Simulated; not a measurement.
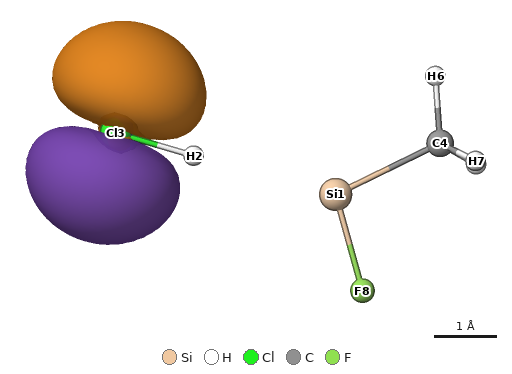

CH₃FSi···HCl. The HOMO−1 at ±0.1 Å⁻³ᐟ² (orange and purple are the two phases), seen across its widest extent.

Computed with RKS PBE0-D4/6-31G* in the program.

The calculation's input:

```
crystal:
  periodic: [false, false, false]
  atoms:
    - { symbol: Si, position_ang: [-0.74239, -0.129791, 0.255198] }
    - { symbol: H, position_ang: [1.507551, -0.311139, 1.659599] }
    - { symbol: Cl, position_ang: [2.474694, 0.327004, 1.001034] }
    - { symbol: C, position_ang: [-0.999401, 1.502688, -0.666234] }
    - { symbol: H, position_ang: [-2.032622, 1.538474, -1.043206] }
    - { symbol: H, position_ang: [-0.84593, 2.366552, -0.010126] }
    - { symbol: H, position_ang: [-0.34165, 1.597245, -1.536655] }
    - { symbol: F, position_ang: [-0.889052, -1.177132, -0.97991] }
basis:
  gaussian: { orbitals: "6-31G*" }
hamiltonian:
  xc: pbe0
  dispersion: d4
relax:
  f_tol: 0.03
  max_steps: 50
output:
  orbitals: {}
```

Launched as:

```sh
dft run input.yaml --threads 1 --pin off --max-ram 2048MiB --backend cpu --events-out ev --progress --plain --runs-dir out
```

The fields are those of the run's last geometry, not of the input's.

> Describe this orbital and give its energy.

By Hirshfeld shares it lies mainly on Cl3 (about 95 %); largely a lone pair of Cl3. Its energy is −8.59 eV.

The PBE0-D4/6-31G* relaxation behind this (8 atoms in its input) took 93 s (wall time) on one thread of Arm Neoverse V1, with a peak memory of 0.17 GiB. The host was shared, so the time is rough. The program was a development build.
